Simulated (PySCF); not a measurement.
**Run report: C2H6O, NMR shielding calculation**

- system: C2H6O, SMILES CCO
- method: GIAO HF/pcSseg-2 NMR shielding, non-relativistic, gas phase (PySCF 2.14.0)

The geometry comes from this level: PBE0-D3(BJ)/def2-SVP. Figures and captions count atoms from 1; the log counts them from 0 in places.

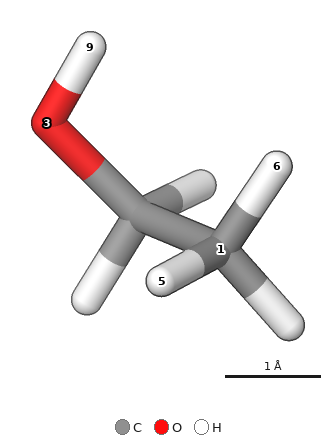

Figure 1. The input geometry (stick view, seen at a tilt; atoms are numbered from 1 in the order of the input). Bond lengths as drawn: C–C 1.52 Å, C–H 1.10 to 1.11 Å, C–O 1.40 Å and H–O 0.96 Å.

## The input
```
{"job": {"kind": "nmr", "xc": "HF", "basis": "pcSseg-2", "pop": false}, "charge": 0, "multiplicity": 1}
C     -0.868146     0.207341     0.137727
C      0.463213    -0.366372    -0.307770
O      1.560353     0.403149     0.107541
H     -1.710438    -0.386666    -0.250080
H     -0.979459     1.243227    -0.216814
H     -0.948798     0.215951     1.237915
H      0.550499    -1.419325     0.031553
H      0.508715    -0.393570    -1.408420
H      1.556800     0.426826     1.069938
```

The first line tells a small driver script what to run in PySCF; the rest is the geometry in Å.

Hardware: 1 CPU thread, shared host.

Command:
```bash
OMP_NUM_THREADS=1 python <driver script> task.json out
```

## Log
```
final grid: 65856 points
cycle   1  E = -154.0812678954  dE =  2.774e-01  |g| = 5.141e-01  |ddm| = 1.761e+00
cycle   2  E = -154.1269945277  dE = -4.573e-02  |g| = 2.865e-01  |ddm| = 4.171e-01
cycle   3  E = -154.1408719113  dE = -1.388e-02  |g| = 5.107e-02  |ddm| = 1.434e-01
cycle   4  E = -154.1415925074  dE = -7.206e-04  |g| = 9.971e-03  |ddm| = 4.588e-02
cycle   5  E = -154.1416256252  dE = -3.312e-05  |g| = 2.595e-03  |ddm| = 1.148e-02
cycle   6  E = -154.1416280735  dE = -2.448e-06  |g| = 7.451e-04  |ddm| = 3.045e-03
cycle   7  E = -154.1416283374  dE = -2.640e-07  |g| = 1.856e-04  |ddm| = 1.164e-03
cycle   8  E = -154.1416283591  dE = -2.161e-08  |g| = 4.120e-05  |ddm| = 3.337e-04
cycle   9  E = -154.1416283600  dE = -9.746e-10  |g| = 9.476e-06  |ddm| = 6.503e-05
converged SCF energy = -154.1416283600

GIAO shielding tensors (ppm)
atom      isotropic    diamagn.    paramagn.     s11        s22        s33       span
  0 C      169.108     238.685     -69.577    152.150    167.018    188.157     36.007
  1 C      135.025     233.984     -98.959    109.543    123.768    171.764     62.221
  2 O      299.522     381.587     -82.065    261.658    295.057    341.850     80.192
  3 H       30.597      29.419       1.178     26.986     27.674     37.131     10.144
  4 H       30.260      29.683       0.577     26.925     28.187     35.667      8.742
  5 H       30.698      30.505       0.192     27.435     28.772     35.886      8.451
  6 H       28.363      29.542      -1.180     23.544     28.167     33.377      9.833
  7 H       28.404      28.898      -0.494     23.977     28.085     33.149      9.172
  8 H       31.428      31.503      -0.076     22.636     28.076     43.571     20.935
```

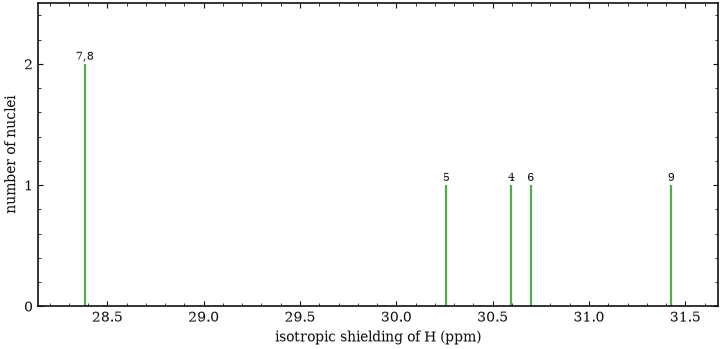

Figure 2. Isotropic shieldings of the hydrogen nuclei in this fixed geometry, labelled by atom number; shielding grows to the right, so chemical shift grows to the left. The least shielded is H7 (28.4 ppm), the most shielded H9 (31.4 ppm).

## Summary

| quantity | value |
| --- | --- |
| outcome | converged |
| total energy | −154.141628 hartree |
| HOMO | −12.03 eV |
| LUMO | 2.63 eV |
| dipole moment | 1.81 D |
| isotropic shielding, C | 135.0 to 169.1 ppm |
| isotropic shielding, O | 299.5 ppm |
| isotropic shielding, H | 28.4 to 31.4 ppm |
| wall time | 4.3 s |
| peak memory | 0.71 GiB |

Hardware used: one thread of Intel Xeon Platinum 8375C. The machine was shared with other jobs.
